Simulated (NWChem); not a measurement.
# Single-point calculation of AlHCl2

AlHCl2, SMILES [H][Al]([Cl])[Cl], computed with CISD/SBKJC-VDZ, RHF, core potentials sbkjc ecp (NWChem 7.3.0).

The geometry comes from this level: GFN2-xTB.

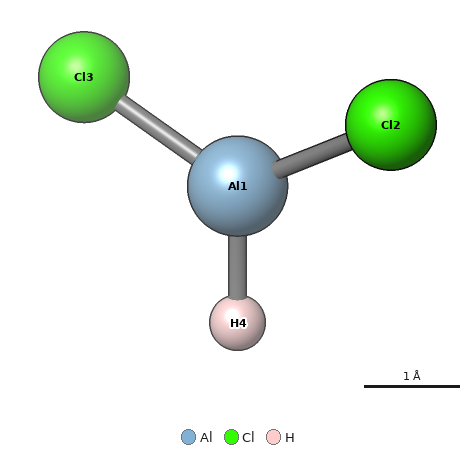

*The input geometry (ball-and-stick view, seen at a tilt; atoms are numbered from 1 in the order of the input). Sticks mark near contacts.*

Bond lengths as drawn: Al–Cl 2.02 Å and Al–H 1.52 Å.

### Input
```
start mymol
title "AlCl2H"
memory 2200 mb
charge 0

geometry units angstroms noautosym nocenter noautoz
 Al      -0.047750      -0.080660      -0.000420
 Cl       1.971850      -0.182600       0.014280
 Cl      -1.095680       1.649890      -0.015830
 H       -0.828410      -1.386630       0.001980
end

basis cartesian
 * library "sbkjc vdz ecp"
end

ecp
 Al library "sbkjc ecp"
 Cl library "sbkjc ecp"
end

scf
 maxiter 60
 noprint "final vectors analysis"
end

tce
 scf
 cisd
 maxiter 100
end

task tce energy
```

Launch command:
```bash
nwchem mymol.nw > mymol.out
```

### The program's output
```
Northwest Computational Chemistry Package (NWChem) 7.3.0
             --------------------------------------------------------

           Job information
           ---------------

    nwchem branch   = 7.3.0
    use scalapack   = T
    input           = mymol.nw
    prefix          = mymol.
    data base       = ./mymol.db
    status          = startup
    nproc           =        1

           Memory information
           ------------------

    heap     =     72089594 doubles =      550.0 Mbytes
    stack    =     72089599 doubles =      550.0 Mbytes
    global   =    144179200 doubles =     1100.0 Mbytes (distinct from heap & stack)
    total    =    288358393 doubles =     2200.0 Mbytes
    verify   = yes
    hardfail = no

           Directory information
           ---------------------

  0 permanent = .
  0 scratch   = .

                                NWChem Input Module
                                -------------------

                                      AlCl2H
                                      ------

 Scaling coordinates for geometry "geometry" by  1.889725989
 (inverse scale =  0.529177249)

                             Geometry "geometry" -> ""
                             -------------------------

 Output coordinates in angstroms (scale by  1.889725989 to convert to a.u.)

  No.       Tag          Charge          X              Y              Z
 ---- ---------------- ---------- -------------- -------------- --------------
    1 Al                  13.0000    -0.04775000    -0.08066000    -0.00042000
    2 Cl                  17.0000     1.97185000    -0.18260000     0.01428000
    3 Cl                  17.0000    -1.09568000     1.64989000    -0.01583000
    4 H                    1.0000    -0.82841000    -1.38663000     0.00198000

      Atomic Mass
      -----------

      Al                26.981540
      Cl                34.968850
      H                  1.007825

 Effective nuclear repulsion energy (a.u.)     168.8580766425

            Nuclear Dipole moment (a.u.)
            ----------------------------
        X                 Y               Z
 ---------------- ---------------- ----------------
    25.4087454164    42.5353131537    -0.0563705262

            XYZ format geometry
            -------------------
     4
 geometry
 Al                   -0.04775000    -0.08066000    -0.00042000
 Cl                    1.97185000    -0.18260000     0.01428000
 Cl                   -1.09568000     1.64989000    -0.01583000
 H                    -0.82841000    -1.38663000     0.00198000

 ==============================================================================
                                internuclear distances
 ------------------------------------------------------------------------------
       center one      |      center two      | atomic units |  angstroms
 ------------------------------------------------------------------------------
    2 Cl               |   1 Al               |     3.82145  |     2.02222
    3 Cl               |   1 Al               |     3.82323  |     2.02317
    4 H                |   1 Al               |     2.87524  |     1.52151
 ------------------------------------------------------------------------------
                         number of included internuclear distances:          3
 ==============================================================================

 ==============================================================================
                                 internuclear angles
 ------------------------------------------------------------------------------
        center 1       |       center 2       |       center 3       |  degrees
 ------------------------------------------------------------------------------
    2 Cl               |   1 Al               |   3 Cl               |   124.09
    2 Cl               |   1 Al               |   4 H                |   117.98
    3 Cl               |   1 Al               |   4 H                |   117.93
 ------------------------------------------------------------------------------
                            number of included internuclear angles:          3
 ==============================================================================

 Summary of "ao basis" -> "" (cartesian)
 ------------------------------------------------------------------------------
       Tag                 Description            Shells   Functions and Types
 ---------------- ------------------------------  ------  ---------------------
 *                       sbkjc vdz ecp                on all atoms

                 ECP       "ecp basis" -> "" (cartesian)
                -----
  [basis functions not shown]

                      Basis "ao basis" -> "ao basis" (cartesian)
                      -----
  [basis functions not shown]

 Summary of "ao basis" -> "ao basis" (cartesian)
 ------------------------------------------------------------------------------
       Tag                 Description            Shells   Functions and Types
 ---------------- ------------------------------  ------  ---------------------
 Al                      sbkjc vdz ecp               4        8   2s2p
 Cl                      sbkjc vdz ecp               4        8   2s2p
 H                       sbkjc vdz ecp               2        2   2s

                                 NWChem SCF Module
                                 -----------------

                                      AlCl2H

  ao basis        = "ao basis"
  functions       =    26
  atoms           =     4
  closed shells   =     9
  open shells     =     0
  charge          =   0.00
  wavefunction    = RHF
  input vectors   = atomic
  output vectors  = ./mymol.movecs
  use symmetry    = F
  symmetry adapt  = F

 Summary of "ao basis" -> "ao basis" (cartesian)
 ------------------------------------------------------------------------------
       Tag                 Description            Shells   Functions and Types
 ---------------- ------------------------------  ------  ---------------------
 Al                      sbkjc vdz ecp               4        8   2s2p
 Cl                      sbkjc vdz ecp               4        8   2s2p
 H                       sbkjc vdz ecp               2        2   2s

 Forming initial guess at       0.0s

      Superposition of Atomic Density Guess
      -------------------------------------

 Sum of atomic energies:         -37.42037962

      Non-variational initial energy
      ------------------------------

 Total energy =     -31.684793
 1-e energy   =     -94.962993
 2-e energy   =      41.559902
 HOMO         =      -0.397291
 LUMO         =       0.022801

 Starting SCF solution at       0.0s

 ----------------------------------------------
         Quadratically convergent ROHF

 Convergence threshold     :          1.000E-04
 Maximum no. of iterations :           60
 Final Fock-matrix accuracy:          1.000E-07
 ----------------------------------------------

              iter       energy          gnorm     gmax       time
             ----- ------------------- --------- --------- --------
                 1      -31.8993719986  4.56D-01  2.08D-01      0.0
                 2      -31.9254112371  1.12D-01  3.73D-02      0.1
                 3      -31.9268028538  1.78D-03  6.88D-04      0.1
                 4      -31.9268033895  1.91D-06  8.14D-07      0.1

       Final RHF  results
       ------------------

         Total SCF energy =    -31.926803389472
      One-electron energy =    -95.522978725409
      Two-electron energy =     41.877877355763
 Nuclear repulsion energy =     21.718297980173

        Time for solution =      0.1s

             Final eigenvalues
             -----------------

              1
    1   -1.1336
    2   -1.1148
    3   -0.6297
    4   -0.5399
    5   -0.5365
    6   -0.5080
    7   -0.4830
    8   -0.4769
    9   -0.4612
   10    0.0290
   11    0.0721
   12    0.1134
   13    0.1546
   14    0.2008
   15    0.3047
   16    0.3409
   17    0.4140
   18    0.5560
   19    0.5581

 center of mass
 --------------
 x =   0.55026959 y =   0.92116786 z =  -0.00122612

 moments of inertia (a.u.)
 ------------------
         268.600773951829         315.840665383251          -5.744287392470
         315.840665383251         608.551661838293           3.483111363996
          -5.744287392470           3.483111363996         877.039153900521

  Mulliken analysis of the total density
  --------------------------------------

    Atom       Charge   Shell Charges
 -----------   ------   -------------------------------------------------------
    1 Al   3     2.22   0.91  1.31 -0.00 -0.00
    2 Cl   7     7.32   1.49  3.88  0.44  1.50
    3 Cl   7     7.32   1.49  3.88  0.44  1.50
    4 H    1     1.14   0.41  0.73

       Multipole analysis of the density wrt the origin
       ------------------------------------------------

     L   x y z        total         open         nuclear
     -   - - -        -----         ----         -------
     0   0 0 0     -0.000000      0.000000     18.000000

     1   1 0 0     -0.357902      0.000000      9.753877
     1   0 1 0     -0.602988      0.000000     16.331806
     1   0 0 1     -0.000940      0.000000     -0.019143

     2   2 0 0    -33.705990      0.000000    129.679818
     2   1 1 0      2.347715      0.000000    -50.046418
     2   1 0 1     -0.075839      0.000000      1.131807
     2   0 2 0    -31.181793      0.000000     75.815907
     2   0 1 1      0.052350      0.000000     -0.727500
     2   0 0 2    -24.198038      0.000000      0.011377

                   NWChem Extensible Many-Electron Theory Module
                   ---------------------------------------------

              ======================================================
                   This portion of the program was automatically
                  generated by a Tensor Contraction Engine (TCE).
                  The development of this portion of the program
                 and TCE was supported by US Department of Energy,
                Office of Science, Office of Basic Energy Science.
                      TCE is a product of Battelle and PNNL.
              ======================================================

                                      AlCl2H

            General Information
            -------------------
      Number of processors :     1
         Wavefunction type : Restricted Hartree-Fock
          No. of electrons :    18
           Alpha electrons :     9
            Beta electrons :     9
           No. of orbitals :    52
            Alpha orbitals :    26
             Beta orbitals :    26
        Alpha frozen cores :     0
         Beta frozen cores :     0
     Alpha frozen virtuals :     0
      Beta frozen virtuals :     0
         Spin multiplicity : singlet
    Number of AO functions :    26
       Number of AO shells :    14
        Use of symmetry is : off
      Symmetry adaption is : off
         Schwarz screening : 0.10D-09

          Correlation Information
          -----------------------
          Calculation type : Configuration interaction singles & doubles
   Perturbative correction : none
            Max iterations :      100
        Residual threshold : 0.10D-06
     T(0) DIIS level shift : 0.00D+00
     L(0) DIIS level shift : 0.00D+00
     T(1) DIIS level shift : 0.00D+00
     L(1) DIIS level shift : 0.00D+00
     T(R) DIIS level shift : 0.00D+00
     T(I) DIIS level shift : 0.00D+00
   CC-T/L Amplitude update :  5-th order DIIS
                I/O scheme : Global Array Library
        L-threshold :  0.10D-06
        EOM-threshold :  0.10D-06
 no EOMCCSD initial starts read in
 TCE RESTART OPTIONS
 READ_INT:   F
 WRITE_INT:  F
 READ_TA:    F
 WRITE_TA:   F
 READ_XA:    F
 WRITE_XA:   F
 READ_IN3:   F
 WRITE_IN3:  F
 SLICE:      F
 D4D5:       F
 quantumc:   F
 qrotation:  F
 pwtce:      F
 qducc:      F
 nacto:                         0
 nrotv:                         0
 nrot:                          0

            Memory Information
            ------------------
          Available GA space size is     144178524 doubles
          Available MA space size is     144176292 doubles

 Maximum block size        32 doubles

 tile_dim =     17

 Block   Spin    Irrep     Size     Offset   Alpha
 -------------------------------------------------
   1    alpha     a      9 doubles       0       1
   2    beta      a      9 doubles       9       1
   3    alpha     a     17 doubles      18       3
   4    beta      a     17 doubles      35       3

 Global array virtual files algorithm will be used

 Parallel file system coherency ......... OK

 Fock matrix recomputed
 1-e file size   =              676
 1-e file name   = ./mymol.f1

 tce_ao2e: fast2e=1
 half-transformed integrals in memory

 2-e (intermediate) file size =         1164072
 2-e (intermediate) file name = ./mymol.v2i

 tce_mo2e: fast2e=1
 2-e integrals stored in memory

 2-e file size   =           730505
 2-e file name   = ./mymol.v2
 T1-number-of-tasks                    1

 t1 file size   =              153
 t1 file name   = ./mymol.t1
 t1 file handle =       -999
 T2-number-of-boxes                    2

 t2 file size   =            46818
 t2 file name   = ./mymol.t2
 t2 file handle =       -996

 CISD iterations
 --------------------------------------------------------
 Iter          Residuum       Correlation     Cpu    Wall
 --------------------------------------------------------
    1   0.0615172512050  -0.0865804752989     0.0     0.0
    2   0.0227021913431  -0.0929685585468     0.0     0.0
    3   0.0068080089093  -0.0961311315655     0.0     0.0
    4   0.0029562705199  -0.0964384549656     0.0     0.0
    5   0.0010370251143  -0.0967420906333     0.0     0.0
 MICROCYCLE DIIS UPDATE:                    5                    5
    6   0.0002632790279  -0.0968273480366     0.0     0.0
    7   0.0001056065405  -0.0968428750945     0.0     0.0
    8   0.0000449670776  -0.0968450819781     0.0     0.0
    9   0.0000206643745  -0.0968454334537     0.0     0.0
   10   0.0000093114594  -0.0968459457853     0.0     0.0
 MICROCYCLE DIIS UPDATE:                   10                    5
   11   0.0000010547030  -0.0968461711201     0.0     0.0
   12   0.0000003473763  -0.0968462700933     0.0     0.0
   13   0.0000001171134  -0.0968463049065     0.0     0.0
   14   0.0000000478829  -0.0968463086560     0.0     0.0
 --------------------------------------------------------
 Iterations converged
 CISD correlation energy / hartree =        -0.096846308656003
 CISD total energy / hartree       =       -32.023649698128395

 Singles contributions

 Doubles contributions

 Task  times  cpu:        0.3s     wall:        0.3s
 Total times  cpu:        0.3s     wall:        0.3s
```

### Key numbers

```csv
quantity,value
outcome,converged
total energy,−32.023650 hartree
SCF energy,−31.926803 hartree
correlation energy,−0.096846 hartree
basis functions,26
hardware,"1 thread of AMD EPYC (Zen 5), 16 GiB of memory available, shared host"
wall time,0.82 s
peak memory,0.12 GiB
```
